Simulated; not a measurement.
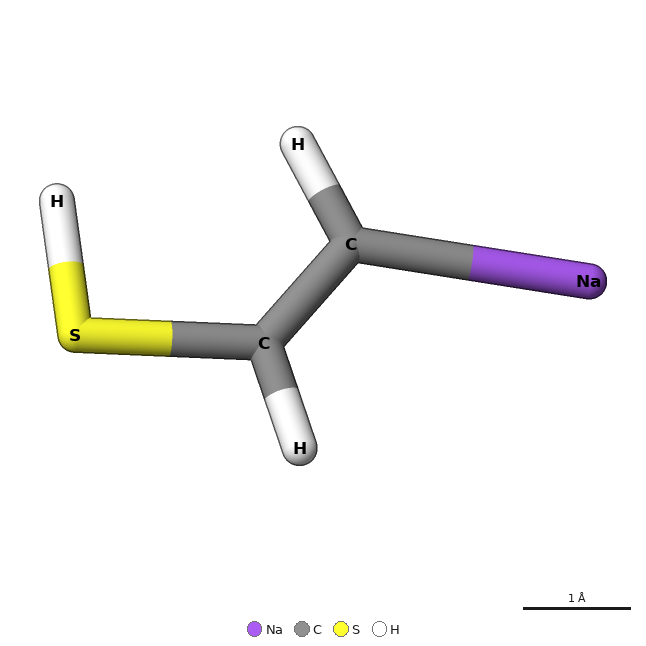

Stick drawing of a structure.

The computed structure is the end point of a PBE0-D4/def2-TZVP optimisation. No frequency run is at hand to confirm it as a minimum.

Identify the structure.

It has 7 atoms: 2 carbon, 3 hydrogen, 1 sodium and 1 sulfur (C2H3NaS). SMILES: `[Na]/[CH]=C/S`. Among its groups: alkene, thiol. This geometry has Cs symmetry. All atoms lie on one plane. Coordination: 2 C trigonal planar; 1 S bent.

More results for the same structure follow; atom numbers are the same in all pictures, views and colours differ.

Shape

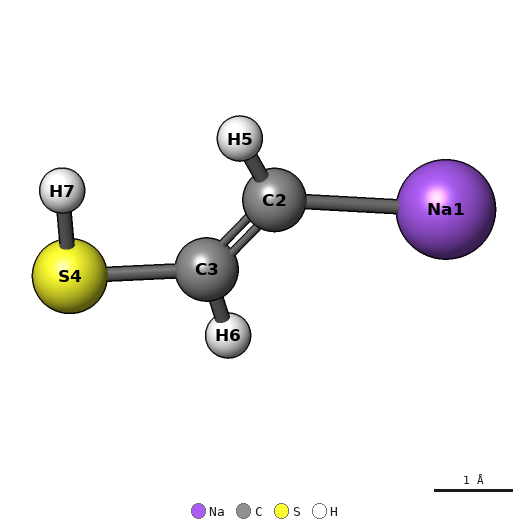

Atoms carry their numbers in the input. No frequency run is at hand to confirm it as a minimum.

Which atoms are bonded, and how long are the bonds?

| bond | length (Å) |
| --- | --- |
| Na1–C2 | 2.269 |
| C2–C3 | 1.332 |
| C2–H5 | 1.098 |
| C3–S4 | 1.787 |
| C3–H6 | 1.091 |
| S4–H7 | 1.343 |

Charges

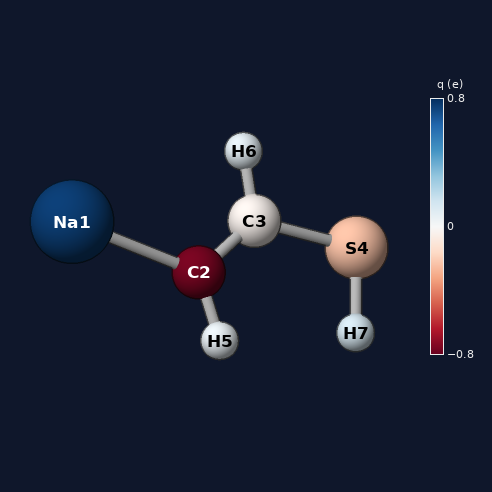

Atoms are coloured by their Mulliken charges. No frequency run is at hand to confirm it as a minimum. Method: RKS PBE0-D4/def2-TZVP.

Give the Mulliken charges atom by atom.

```
atom  value (e)
 Na1       0.76
  C2      −0.76
  C3      −0.04
  S4      −0.23
  H5       0.06
  H6       0.09
  H7       0.13
```

Dipole moment

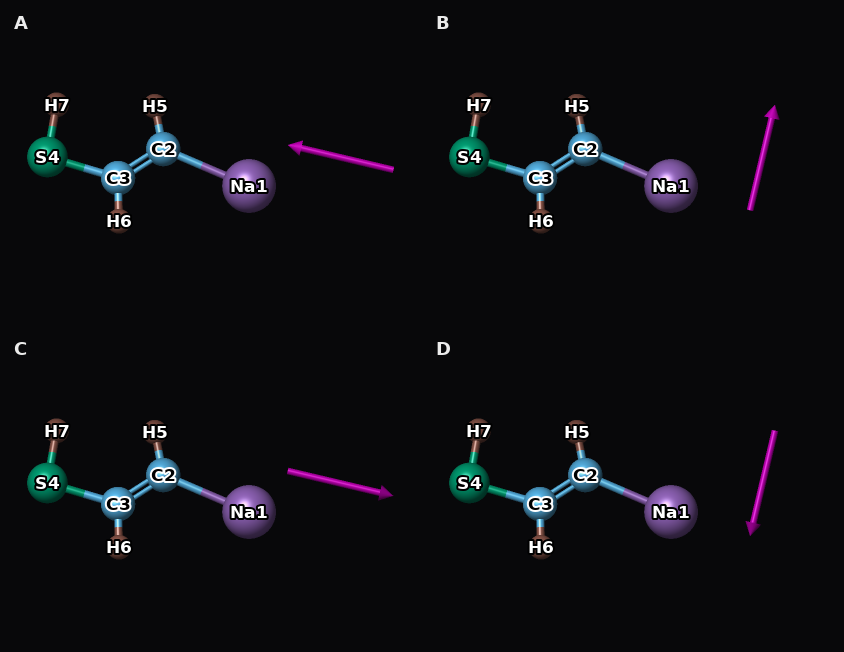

The same molecule four times, each with an arrow. No frequency run is at hand to confirm it as a minimum. Level of theory: RKS PBE0-D4/def2-TZVP.

> Which arrow points along the dipole moment, from the negative to the positive end?

C. The dipole moment is 8.28 D; it points from the side of S4, H7 to the side of Na1 (the outermost atoms at the two ends).

Electronic properties

No frequency run is at hand to confirm it as a minimum. Properties computed with RKS PBE0-D4/def2-TZVPP.

> Give the dispersion correction at this level.

−11.8 kJ/mol.

> Give the HOMO energy (Kohn–Sham orbital) at this level.

−5.06 eV.

> Give the HOMO–LUMO gap at this level.

3.55 eV.

Mulliken values depend strongly on the basis set and can even reverse the polarity of a bond.

Wall time of the runs with 7 atoms in the input: PBE0-D4/def2-TZVPP, 3.1 s; PBE0-D4/def2-TZVP relaxation, 23 s. They ran on 2 threads of Arm Neoverse V2. Launch command: `dft run in.yaml --threads 2 --pin off --events-out ev --progress --plain --max-ram 4352MiB`. The times give a sense of scale, and aren't a controlled comparison. The hosts were shared with other jobs. The program was a development build.
